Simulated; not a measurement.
Input of the run:

```
crystal:
  lattice:
    - [4.6464494492, 0.0, 0.0]
    - [0.0, 4.6464494492, 0.0]
    - [0.0, 0.0, 3.8607223163]
  atoms:
    - { symbol: "Y", position: [0.0, 0.5, 0.4570305194] }
    - { symbol: "Y", position: [0.5, 0.0, 0.5429694806] }
    - { symbol: Si, position: [0.0, 0.0, 0.0] }
    - { symbol: O, position: [0.5, 0.5, 0.5] }
basis:
  ecutwfc: 420
kpoints:
  mp_grid: { grid: [10, 10, 12] }
  band_path:
    path:
      - [[0.0, 0.0, 0.0], [0.0, 0.5, 0.0], [0.5, 0.5, 0.0], [0.0, 0.0, 0.0], [0.0, 0.0, 0.5], [0.0, 0.5, 0.5], [0.5, 0.5, 0.5], [0.0, 0.0, 0.5]]
      - [[0.0, 0.5, 0.0], [0.0, 0.5, 0.5]]
      - [[0.5, 0.5, 0.0], [0.5, 0.5, 0.5]]
    npoints: 14
hamiltonian:
  xc: pbe
scf:
  occupations: { method: gaussian, width: 0.1 }
  n_extra_bands: 10
output:
  forces: true
  stress: true
  eigenvalues: true
  populations: true
  dos: { projected: true, de: 0.02, nscf_kmesh: { grid: [12, 12, 15] } }
  bader: true
  write_density: true
  write_potential: true
  elf: true
  volumetric_format: npy
```

Run as:
```bash
dft run input.yaml --threads 1 --pin off --max-ram 2560MiB --backend cpu --events-out ev --progress --plain --runs-dir out
```

What does the calculation give for the electronic structure? The path is Γ–X–M–Γ–Z–R–A–Z|X–R|M–A.

A metal: bands cross the Fermi level along this path. The last band that the electron count would fill rises to 0.27 eV above the Fermi level at Γ, leaving holes there, and the next band dips to 0.10 eV below it between Γ and Z, holding electrons: an overlap of 0.37 eV, small enough to call it a semimetal. Bands cross the Fermi level on Γ–X, M–Γ and Γ–Z, and not on X–M, Z–R, R–A, A–Z, X–R and M–A. At M the nearest levels lie 0.91 eV below and 1.48 eV above the Fermi level.

The structure is an invented one, so it need not be a known or stable phase.

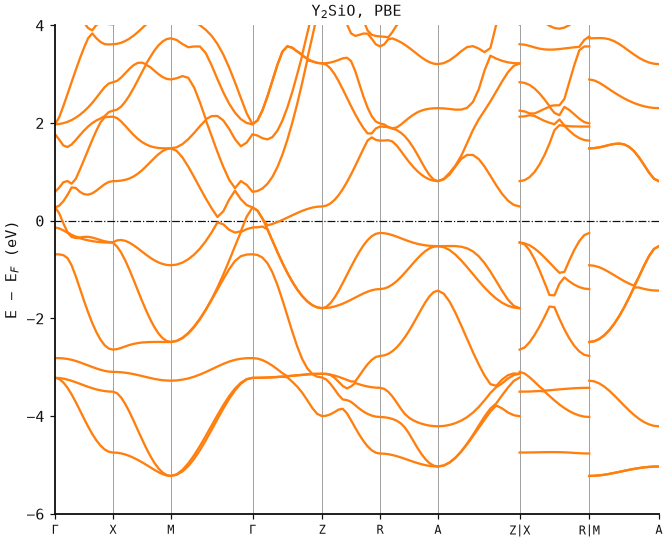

Band structure. Energies are counted from the Fermi level.

Cost: the PBE single point behind this (4 atoms in its input) needed 2.3 min (wall time) on one thread of AMD EPYC (Zen 3), with a peak memory of 0.61 GiB. The host was shared, so the time is rough. The program was a development build.
